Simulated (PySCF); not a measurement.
## SiH$_{3}$ (charge +1): property calculation

The run: property calculation of SiH$_{3}$, charge +1, SMILES [SiH3+]. Method and program: HF/6-31G*, RHF (PySCF 2.14.0).

The geometry comes from this level: PBE0-D4/def2-TZVP.

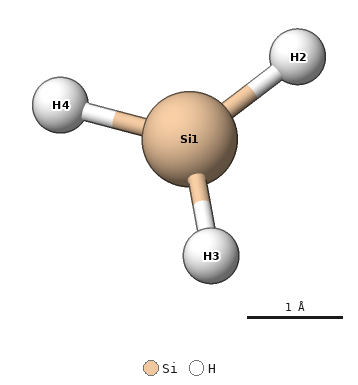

Fig. 1: The structure as given in the input (ball-and-stick view, seen at an oblique angle; atoms are numbered from 1 in the order of the input). Bond lengths as drawn: H–Si 1.47 Å.

## Summary

| quantity | value |
| --- | --- |
| outcome | converged |
| total energy | −290.327583 hartree |
| basis functions | 24 |
| HOMO | −21.11 eV |
| LUMO | −6.67 eV |
| hardware | 1 thread of Arm Neoverse V2, 24 GiB of memory available, shared host |
| wall time | 0.71 s |
| peak memory | 0.11 GiB |

## Remarks

Also noted for this run: dipole of an ion depends on the origin.

## The input (input.py)
```python
import numpy
from pyscf import gto, scf, lo

mol = gto.Mole()
mol.atom = [
    ('Si', (-0.000000, -0.000000, 0.000000)),
    ('H', (0.686900, 0.675400, 1.113000)),
    ('H', (-0.118400, -1.467200, -0.009900)),
    ('H', (-0.568500, 0.791700, -1.103100)),
]
mol.charge = 1
mol.spin = 0
mol.basis = '6-31g*'
mol.max_memory = 1860
mol.verbose = 4
mol.build()

myscf = scf.RHF(mol)
myscf.conv_tol = 1e-10
myscf.kernel()
if not myscf.converged:
    myscf = myscf.newton().run(myscf.mo_coeff, myscf.mo_occ)

e_final = myscf.e_tot
print('E(%s) = %.9f' % ('HF', e_final))
dip = myscf.dip_moment()
pop, q = myscf.mulliken_pop()
quad = myscf.quad_moment()
occ = myscf.mo_coeff[:, myscf.mo_occ > 0]
iaos = lo.vec_lowdin(lo.iao.iao(mol, occ), myscf.get_ovlp())
c = iaos.T @ myscf.get_ovlp() @ occ
pop_iao, q_iao = scf.hf.mulliken_pop(lo.iao.reference_mol(mol), (c * myscf.mo_occ[myscf.mo_occ > 0]) @ c.T, numpy.eye(c.shape[0]), verbose=0)
print('IAO charges', numpy.round(q_iao, 4))
```

Run as:
```bash
OMP_NUM_THREADS=1 python input.py
```

## The program's output
```
PySCF version 2.14.0

[INPUT] num. atoms = 4
[INPUT] num. electrons = 16
[INPUT] charge = 1
[INPUT] spin (= nelec alpha-beta = 2S) = 0
[INPUT] symmetry False subgroup None
[INPUT] Mole.unit = angstrom
[INPUT] Symbol           X                Y                Z      unit          X                Y                Z       unit  Magmom
[INPUT]  1 Si     0.000000000000   0.000000000000   0.000000000000 AA    0.000000000000   0.000000000000   0.000000000000 Bohr   0.0
[INPUT]  2 H      0.686900000000   0.675400000000   1.113000000000 AA    1.298052874964   1.276321024531   2.103265176641 Bohr   0.0
[INPUT]  3 H     -0.118400000000  -1.467200000000  -0.009900000000 AA   -0.223743573149  -2.772606169962  -0.018708288633 Bohr   0.0
[INPUT]  4 H     -0.568500000000   0.791700000000  -1.103100000000 AA   -1.074309301815   1.496096172818  -2.084556888008 Bohr   0.0

nuclear repulsion = 15.7214500944607
number of shells = 14
number of NR pGTOs = 63
number of NR cGTOs = 24
basis = 6-31g*
ecp = {}

******** <class 'pyscf.scf.hf.RHF'> ********
method = RHF
initial guess = minao
damping factor = 0
level_shift factor = 0
DIIS = <class 'pyscf.scf.diis.CDIIS'>
diis_start_cycle = 1
diis_space = 8
diis_damp = 0
SCF conv_tol = 1e-10
SCF conv_tol_grad = None
SCF max_cycles = 50
direct_scf = True
direct_scf_tol = 1e-13
Set gradient conv threshold to 1e-05
Initial guess from minao.
init E= -290.258346508738
  HOMO = -0.414758198717718  LUMO = -0.0811975016776167  gap/eV = 9.07665
cycle= 1 E= -290.28517023632  delta_E= -0.0268  |g|= 0.284  |ddm|= 1.41
  HOMO = -0.809995596020097  LUMO = -0.291581527641144  gap/eV = 14.10677
cycle= 2 E= -290.326447197948  delta_E= -0.0413  |g|= 0.0453  |ddm|= 0.513
  HOMO = -0.775077422022707  LUMO = -0.244104538219234  gap/eV = 14.44851
cycle= 3 E= -290.32752668017  delta_E= -0.00108  |g|= 0.00917  |ddm|= 0.0691
  HOMO = -0.775192972828902  LUMO = -0.244664733046139  gap/eV = 14.43641
cycle= 4 E= -290.327582436228  delta_E= -5.58e-05  |g|= 0.00129  |ddm|= 0.0204
  HOMO = -0.775600236070385  LUMO = -0.245124361382722  gap/eV = 14.43498
cycle= 5 E= -290.327583420912  delta_E= -9.85e-07  |g|= 0.000106  |ddm|= 0.00327
  HOMO = -0.775616415668807  LUMO = -0.245128946900263  gap/eV = 14.43530
cycle= 6 E= -290.327583428095  delta_E= -7.18e-09  |g|= 1.64e-05  |ddm|= 0.000228
  HOMO = -0.77561469029707  LUMO = -0.245129643891864  gap/eV = 14.43523
cycle= 7 E= -290.32758342832  delta_E= -2.25e-10  |g|= 9.77e-07  |ddm|= 4.44e-05
  HOMO = -0.775614652976322  LUMO = -0.245129607126533  gap/eV = 14.43523
cycle= 8 E= -290.327583428322  delta_E= -1.36e-12  |g|= 7.63e-08  |ddm|= 3.17e-06
  HOMO = -0.775614649120606  LUMO = -0.245129604869301  gap/eV = 14.43523
Extra cycle  E= -290.327583428322  delta_E=    0  |g|= 1.73e-08  |ddm|= 2.34e-07
converged SCF energy = -290.327583428322
E(HF) = -290.327583428

WARN: System has nonzero charge 1; the dipole moment is origin-dependent.
Location of origin: [0. 0. 0.]

Dipole moment(X, Y, Z, Debye): -0.00000,  0.00011, -0.00001
 ** Mulliken pop  **
pop of  0 Si 1s           1.99979
pop of  0 Si 2s           1.99861
pop of  0 Si 3s           1.10510
pop of  0 Si 4s           0.16565
pop of  0 Si 2px          1.98873
pop of  0 Si 2py          1.99349
pop of  0 Si 2pz          1.99196
pop of  0 Si 3px          0.21014
pop of  0 Si 3py          0.79887
pop of  0 Si 3pz          0.60961
pop of  0 Si 4px          0.00878
pop of  0 Si 4py          0.03814
pop of  0 Si 4pz          0.02870
pop of  0 Si 3dxy         0.01429
pop of  0 Si 3dyz         0.04296
pop of  0 Si 3dz^2        0.02471
pop of  0 Si 3dxz         0.01932
pop of  0 Si 3dx2-y2      0.02842
pop of  1 H 1s            0.47529
pop of  1 H 2s            0.50228
pop of  2 H 1s            0.47529
pop of  2 H 2s            0.50229
pop of  3 H 1s            0.47528
pop of  3 H 2s            0.50229
 ** Mulliken atomic charges  **
charge of    0Si =      0.93272
charge of    1H =      0.02243
charge of    2H =      0.02242
charge of    3H =      0.02243
Traceless quadrupole moment (Debye*A):

IAO charges [ 1.1347 -0.0449 -0.0449 -0.0449]
```

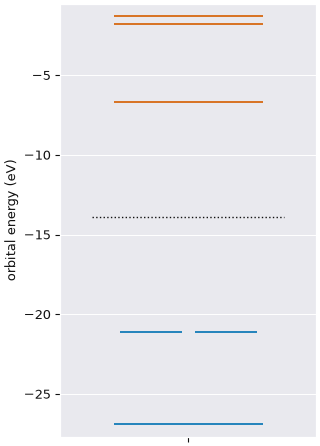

Fig. 2: Orbital energies near the frontier; the dotted line parts filled from empty levels, and levels within 0.02 eV of each other stand side by side. Highest filled −21.11 eV, lowest empty −6.67 eV, 14.44 eV apart.
